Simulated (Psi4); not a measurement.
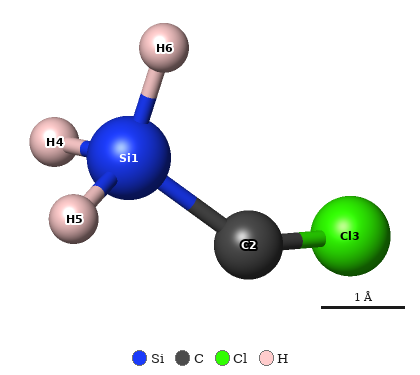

Fig. 1: The structure as given in the input (ball-and-stick view, seen at a tilt; atoms are numbered from 1 in the order of the input). Bond lengths as drawn: C–Cl 1.63 Å, C–Si 1.84 Å and H–Si 1.46 to 1.47 Å.

Geometry relaxation of CH₃ClSi (part 1 of 2)

System: CH₃ClSi, multiplicity 3, SMILES [SiH3][C]Cl.
Method: B3LYP/pcseg-1, UKS, dispersion D4 (Psi4 1.11).

The geometry comes from this level: GFN2-xTB (4 decimals).

Output
```
gradient() will perform analytic gradient computation.

   => Loading Basis Set <=

    Name: PCSEG-1
    Role: ORBITAL
    Keyword: BASIS

   => B3LYP-D4(BJ,EEQ)ATM: Empirical Dispersion <=

        a1 =       0.408680
        a2 =       4.538071
       alp =      16.000000
        s6 =       1.000000
        s8 =       2.029294
        s9 =       1.000000
        ga =       3.000000
        gc =       2.000000
        wf =       6.000000

         ---------------------------------------------------------
                                   SCF
                              UKS Reference
                        1 Threads,   1525 MiB Core
         ---------------------------------------------------------

  ==> Geometry <==

    Molecular point group: c1
    Full point group: C1

    Geometry (in Angstrom), charge = 0, multiplicity = 3:

       Center              X                  Y                   Z               Mass
    ------------   -----------------  -----------------  -----------------  -----------------
         SI          -0.327622895098     1.558997685097    -0.657942159347    27.976926534650
         C           -0.530467861348    -0.126283997604     0.065867135959    12.000000000000
         CL           0.468846580157    -1.377693352981     0.577362235027    34.968852682000
         H            0.385519446990     1.486095567749    -1.967238475894     1.007825032230
         H           -1.694998178674     2.107081510650    -0.850301967540     1.007825032230
         H            0.452652436473     2.435448897985     0.264616042944     1.007825032230

  Running in c1 symmetry.

  Rotational constants: A =      1.67629  B =      0.09064  C =      0.08867 [cm^-1]
  Rotational constants: A =  50253.81063  B =   2717.29021  C =   2658.35163 [MHz]
  Nuclear repulsion =  120.373476322461599

  Charge       = 0
  Multiplicity = 3
  Electrons    = 40
  Nalpha       = 21
  Nbeta        = 19

  ==> Algorithm <==

  SCF Algorithm Type is DF.
  DIIS enabled.
  MOM disabled.
  Fractional occupation disabled.
  Guess Type is SAD.
  Energy threshold   = 1.00e-08
  Density threshold  = 1.00e-08
  Integral threshold = 1.00e-12

  ==> Primary Basis <==

  Basis Set: PCSEG-1
    Blend: PCSEG-1
    Number of shells: 31
    Number of basis functions: 65
    Number of Cartesian functions: 68
    Spherical Harmonics?: true
    Max angular momentum: 2

  ==> DFT Potential <==

   => LibXC <=

    Version 7.1.2

   => Composite Functional: B3LYP-D4BJEEQATM <=

    B3LYP-d4bjeeqatm Hyb-GGA Exchange-Correlation Functional

    Deriv               =              1
    GGA                 =           TRUE
    Meta                =          FALSE

    Exchange Hybrid     =           TRUE
    MP2 Hybrid          =          FALSE

   => Exchange Functionals <=

    0.0800   Slater exchange
    0.7200         Becke 88

   => Exact (HF) Exchange <=

    0.2000               HF

   => Correlation Functionals <=

    0.1900   Vosko, Wilk & Nusair (VWN5_RPA)
    0.8100   Lee, Yang & Parr

   => LibXC Density Thresholds  <==

    XC_HYB_GGA_XC_B3LYP:  1.00E-15

   => Molecular Quadrature <=

    Radial Scheme          =       TREUTLER
    Pruning Scheme         =           NONE
    Nuclear Scheme         =       TREUTLER

    Blocking Scheme        =         OCTREE
    BS radius alpha        =              1
    Pruning alpha          =              1
    Radial Points          =             75
    Spherical Points       =            302
    Total Points           =         130350
    Total Blocks           =           1034
    Max Points             =            256
    Max Functions          =             64
    Weights Tolerance      =       1.00E-15

   => Loading Basis Set <=

    Name: (PCSEG-1 AUX)
    Role: JKFIT
    Keyword: DF_BASIS_SCF

  ==> Integral Setup <==

  DFHelper Memory: AOs need 0.014 GiB; user supplied 0.917 GiB.
  SCF_SUBTYPE=INCORE selected. In-core MEM_DF algorithm will be used.
  Using in-core AOs.

  ==> MemDFJK: Density-Fitted J/K Matrices <==

    J tasked:                   Yes
    K tasked:                   Yes
    wK tasked:                   No
    Memory [MiB]:               939
    Algorithm:                 Core
    Schwarz Cutoff:           1E-12
    Mask sparsity (%):       3.3136
    Fitting Condition:        1E-10

   => Auxiliary Basis Set <=

  Basis Set: (PCSEG-1 AUX)
    Blend: DEF2-UNIVERSAL-JKFIT
    Number of shells: 119
    Number of basis functions: 385
    Number of Cartesian functions: 459
    Spherical Harmonics?: true
    Max angular momentum: 4

  Cached 100.0% of DFT collocation blocks in 0.200 [GiB].

  Minimum eigenvalue in the overlap matrix is 9.0618749846E-03.
  Reciprocal condition number of the overlap matrix is 2.0717963350E-03.
    Using symmetric orthogonalization.

  ==> Pre-Iterations <==

  SCF Guess: Superposition of Atomic Densities via on-the-fly atomic UHF (no occupation information).

   -------------------------
    Irrep   Nso     Nmo
   -------------------------
     A         65      65
   -------------------------
    Total      65      65
   -------------------------

  ==> Iterations <==

                           Total Energy        Delta E     RMS |[F,P]|

   @DF-UKS iter SAD:  -789.15076300217720   -7.89151e+02   0.00000e+00
   @DF-UKS iter   1:  -789.26716431732416   -1.16401e-01   8.75327e-03 DIIS/ADIIS
   @DF-UKS iter   2:  -789.05714746456931    2.10017e-01   1.22236e-02 DIIS/ADIIS
   @DF-UKS iter   3:  -789.47941260500352   -4.22265e-01   8.20009e-04 DIIS/ADIIS
   @DF-UKS iter   4:  -789.48176330348315   -2.35070e-03   5.00854e-04 DIIS/ADIIS
   @DF-UKS iter   5:  -789.48247010940020   -7.06806e-04   1.35088e-04 DIIS/ADIIS
   @DF-UKS iter   6:  -789.48253257740771   -6.24680e-05   4.25237e-05 DIIS
   @DF-UKS iter   7:  -789.48254014893814   -7.57153e-06   1.31849e-05 DIIS
   @DF-UKS iter   8:  -789.48254075366060   -6.04722e-07   2.73020e-06 DIIS
   @DF-UKS iter   9:  -789.48254077909655   -2.54360e-08   8.90808e-07 DIIS
   @DF-UKS iter  10:  -789.48254078187506   -2.77851e-09   1.77069e-07 DIIS
   @DF-UKS iter  11:  -789.48254078200193   -1.26875e-10   4.41842e-08 DIIS
   @DF-UKS iter  12:  -789.48254078201126   -9.32232e-12   9.56489e-09 DIIS
  Energy and wave function converged.

  ==> Post-Iterations <==

   Electrons on quadrature grid:
      Nalpha   =   21.0000005680 ; deviation = 5.680e-07
      Nbeta    =   18.9999986243 ; deviation = -1.376e-06
      Ntotal   =   39.9999991923 ; deviation = -8.077e-07

   @Spin Contamination Metric:   7.454762098E-03
   @S^2 Expected:                2.000000000E+00
   @S^2 Observed:                2.007454762E+00
   @S   Expected:                1.000000000E+00
   @S   Observed:                1.000000000E+00

    Orbital Energies [Eh]
    ---------------------

    Alpha Occupied:

       1A   -101.553466     2A    -66.130042     3A    -10.248879
       4A     -9.492758     5A     -7.260013     6A     -7.252764
       7A     -7.252612     8A     -5.302471     9A     -3.665329
      10A     -3.663566    11A     -3.663455    12A     -0.904520
      13A     -0.653975    14A     -0.537035    15A     -0.424114
      16A     -0.407943    17A     -0.407583    18A     -0.364636
      19A     -0.361640    20A     -0.252039    21A     -0.230480

    Alpha Virtual:

      22A     -0.002220    23A      0.025497    24A      0.056588
      25A      0.058254    26A      0.081761    27A      0.158270
      28A      0.161031    29A      0.218283    30A      0.256781
      31A      0.331715    32A      0.361115    33A      0.361536
      34A      0.389478    35A      0.438312    36A      0.446069
      37A      0.458846    38A      0.471094    39A      0.488760
      40A      0.573209    41A      0.593487    42A      0.686672
      43A      0.688582    44A      0.693780    45A      0.740197
      46A      0.807048    47A      0.898244    48A      0.901708
      49A      0.928112    50A      0.933569    51A      1.046310
      52A      1.650300    53A      1.672519    54A      1.751540
      55A      1.758008    56A      1.841503    57A      1.911265
      58A      1.963387    59A      1.973442    60A      2.016543
      61A      2.041864    62A      2.189303    63A      2.325678
      64A      2.532027    65A      2.541040

    Beta Occupied:

       1A   -101.551446     2A    -66.129996     3A    -10.221745
       4A     -9.490940     5A     -7.259088     6A     -7.249082
       7A     -7.248885     8A     -5.302363     9A     -3.664937
      10A     -3.663566    11A     -3.663556    12A     -0.886366
      13A     -0.609173    14A     -0.518901    15A     -0.401684
      16A     -0.379173    17A     -0.377344    18A     -0.354575
      19A     -0.353387

    Beta Virtual:

      20A     -0.105375    21A     -0.089364    22A      0.012744
      23A      0.034469    24A      0.068235    25A      0.070304
      26A      0.089133    27A      0.161204    28A      0.163391
      29A      0.224695    30A      0.270393    31A      0.342486
      32A      0.366448    33A      0.367755    34A      0.399714
      35A      0.453534    36A      0.469877    37A      0.488657
      38A      0.506752    39A      0.513284    40A      0.594828
      41A      0.599229    42A      0.702531    43A      0.705504
      44A      0.709552    45A      0.757552    46A      0.819461
      47A      0.918902    48A      0.930603    49A      0.934499
      50A      0.943124    51A      1.064713    52A      1.745006
      53A      1.763844    54A      1.767073    55A      1.809813
      56A      1.864588    57A      1.940872    58A      1.970411
      59A      1.993406    60A      2.024306    61A      2.077941
      62A      2.223928    63A      2.346728    64A      2.539592
      65A      2.544384

    Final Occupation by Irrep:
              A
    DOCC [    19 ]
    SOCC [     2 ]
    NA   [    21 ]
    NB   [    19 ]

  @DF-UKS Final Energy:  -789.48254078201126

   => Energetics <=

    Nuclear Repulsion Energy =            120.3734763224615989
    One-Electron Energy =               -1328.3877473345055478
    Two-Electron Energy =                 463.3990443075803682
    DFT Exchange-Correlation Energy =     -44.8606404303735005
    Empirical Dispersion Energy =          -0.0066736471741238
    VV10 Nonlocal Energy =                  0.0000000000000000
    Total Energy =                       -789.4825407820111423

  UHF NO Occupations:
  HONO-2 :   19  A 1.9981095
  HONO-1 :   20  A 1.0000000
  HONO-0 :   21  A 1.0000000
  LUNO+0 :   22  A 0.0018905
  LUNO+1 :   23  A 0.0006828
  LUNO+2 :   24  A 0.0006600
  LUNO+3 :   25  A 0.0003206

Computation Completed

Properties will be evaluated at   0.000000,   0.000000,   0.000000 [a0]

Properties computed using the SCF density matrix

 Multipole Moments:

 ------------------------------------------------------------------------------------
     Multipole            Electronic (a.u.)      Nuclear  (a.u.)        Total (a.u.)
 ------------------------------------------------------------------------------------

 L = 1.  Multiply by 2.5417464519 to convert [e a0] to [Debye]
 Dipole X            :          1.3857180           -1.2395888            0.1461292
 Dipole Y            :         -6.6743781            6.9468271            0.2724489
 Dipole Z            :          2.8165788           -2.9361692           -0.1195903
 Magnitude           :                                                    0.3314876

 ------------------------------------------------------------------------------------

	total time  =          9 seconds =       0.15 minutes

         ------------------------------------------------------------
                                   SCF GRAD
         ------------------------------------------------------------

  ==> Geometry <==

    Molecular point group: c1
    Full point group: C1

    Geometry (in Angstrom), charge = 0, multiplicity = 3:
```

Cost: the Psi4 run behind this (6 atoms in its input) took 3.3 min on one thread of AMD EPYC 7R43 (Zen 3). The host was shared with other jobs.
